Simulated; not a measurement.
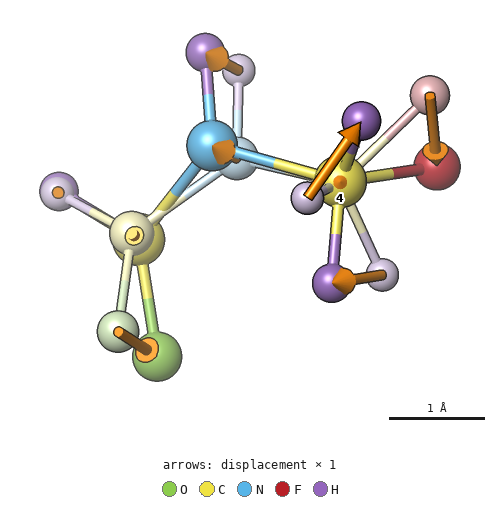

A relaxation of C2H4FNO. The starting structure is drawn faded, the final one solid; orange arrows show the displacements, at their true length. The two geometries are superimposed by the best rigid fit.

The picture is a ball-and-stick view, seen at a tilt.

The run prepares the start of a later molecular dynamics calculation, from a guessed geometry.

The calculation used UKS B3LYP/STO-3G. Settings: collinear spin; force threshold 0.02 eV/Å; at most 40 steps.

Q: What happened in the run?

A: The energy falls by 19.7 kcal/mol in 24 accepted moves (28 points after the start). Largest force component: 4.1 eV/Å at the start, 0.015 eV/Å at the end. The line search rejected the trial steps at points 2, 17, 22, 26 of the run, counted from 0. The largest move after the best rigid fit is that of the F atom, 1.05 Å. Largest moves by element: F 1.05 Å, H 0.99 Å, O 0.93 Å, N 0.52 Å, C 0.24 Å. Some distances before and after: C–N 1.399 → 1.497 Å, C–N 1.362 → 1.447 Å, C–F 1.325 → 1.409 Å, C–H 1.089 → 1.121 Å. Bond angles that change, for instance: C–N–H 120.3° → 115.3°, C–N–C 123.9° → 119.0°, F–C–H 114.4° → 109.9°.

Limits of the set-up: STO-3G is a minimal basis, so the numbers are rough.

The B3LYP/STO-3G relaxation behind this (9 atoms in its input) took 68 s of wall time on one thread of AMD EPYC 7R43 (Zen 3), with a peak memory of 0.18 GiB. Command: `dft run input.yaml --threads 1 --pin off --max-ram 2048MiB --backend cpu --events-out ev --progress --plain --runs-dir out`. The host was shared, and the program was a development build.
